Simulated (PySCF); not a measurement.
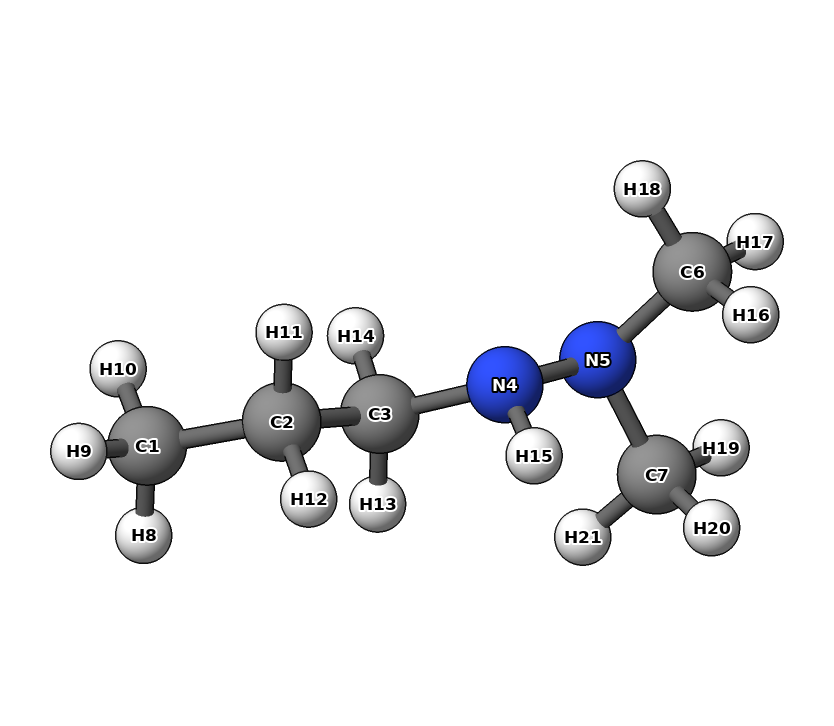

The thickness of each stick grows with its Mayer bond order. The geometry was computed by an optimisation with GFN2-xTB. No frequency run is at hand to confirm it as a minimum. Level of theory: PBE0/pcSseg-1 (PySCF 2.14.0).

List the Mayer bond orders of C1–C2, C2–C3, C3–N4, N4–N5, N5–C6, N5–C7 (bonds between heavy atoms, one of each equivalent set).

```tsv
bond	Mayer order	length (Å)
C1–C2	1.06	1.523
C2–C3	1.03	1.526
C3–N4	0.94	1.449
N4–N5	0.97	1.414
N5–C6	0.96	1.449
N5–C7	0.96	1.451
```

Cost: the PBE0/pcSseg-1 NMR shielding run behind this (21 atoms in its input) needed 27 s of wall time on one thread of Arm Neoverse V1, with a peak memory of 0.84 GiB. The host was shared with other jobs.
